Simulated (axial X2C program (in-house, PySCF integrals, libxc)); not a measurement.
# Relativistic diatomic calculation, with input and output: FrS⁺

- system: FrS⁺, single determinant with Ω = 2 (not the lowest found).
- method: PBE0, two-component X2C with atomic mean-field Coulomb and Gaunt terms, Fr dyall-cv3z, S dyall-av3z (cores contracted) (axial X2C program (in-house, PySCF integrals, libxc))

Summary:

- outcome: converged
- bond length rₑ: 3.918 Å
- ωₑ: 35.31 cm⁻¹
- energy at the minimum: −24679.47559 hartree
- depth below the fragments: −0.06 eV
- hardware: 1 thread of Arm Neoverse V2, 24 GiB of memory available, shared host
- wall time: 7.7 s
- peak memory: 1 GiB

Remarks:

To bear in mind: 6 of the 10 points asked for were kept.

Input file:
```
{"zs": [87, 16], "q": 1, "bas": ["dyall-cv3z", "dyall-av3z"], "levels": ["PBE0", "HF", "r2SCAN0"], "cc": true, "r0": 3.12, "thr": -2.0, "nmax": 90, "npts": 10, "nst": 2, "ntry": 6}
```

The line is the task of a batch: nuclear charges, charge, bases, the levels to run, a first guess of the distance and further settings. This report covers PBE0 with spin-orbit coupling. The log is that of the reference distance 3.815 Å, started from orbitals converged before.

The run was one of a batch that the task file lists, launched with:
```bash
python <driver script> task.json out
```

Output:
```
two-component X2C + atomic mean field  PBE0
basis functions 243  fitting functions 1243  grid points 5087
iter        total energy     max residual
   1     -24679.475557826     5.84e-05
   2     -24679.475557826     7.94e-06
converged
one-electron -33961.90770919  Coulomb 9578.75720375  exact exchange -114.31892895  xc functional -350.05633185  nuclear repulsion 193.08379491  atomic mean-field constant -25.03358650
```

The points of the curve:

```
R (Å)    E (hartree)  dipole (D; origin at the first atom, positive when the second is positive)  highest filled (eV)  lowest empty (eV)
3.586  −24679.475154                                                                        1.05               −11.30              −8.62
3.700  −24679.475432                                                                        1.01               −11.19              −8.51
3.815  −24679.475558                                                                        0.96               −11.08              −8.40
3.949  −24679.475585                                                                        0.91               −10.95              −8.28
4.082  −24679.475536                                                                        0.86               −10.84              −8.16
4.254  −24679.475418                                                                        0.79               −10.70              −8.02
```

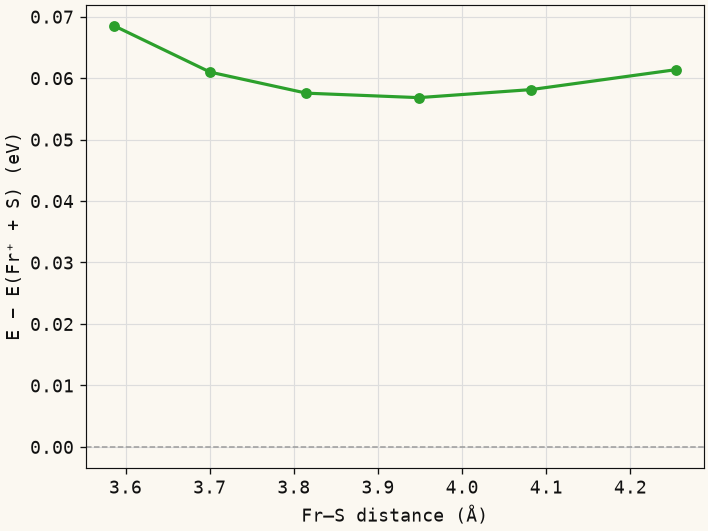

Energy at 6 bond lengths, for one set of occupations held fixed; the line joins the points. A polynomial of degree 4 through 6 points gives rₑ = 3.918 Å, ωₑ = 35.31 cm⁻¹, ωₑxₑ = 1.2 cm⁻¹ and Bₑ = 0.03927 cm⁻¹. The whole curve lies above Fr⁺ + S, so the molecule isn't bound against them at this level.

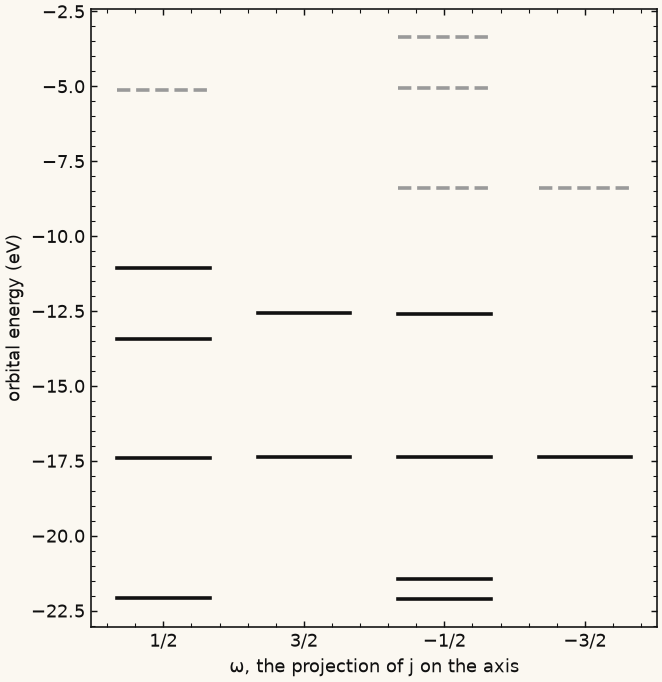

Orbital energies near the frontier at 3.81 Å, filled (solid) and empty (dashed). The highest filled spinor (1/2; 99 % S p) lies at −11.08 eV, the lowest empty one (−3/2; 98 % S p) at −8.40 eV.
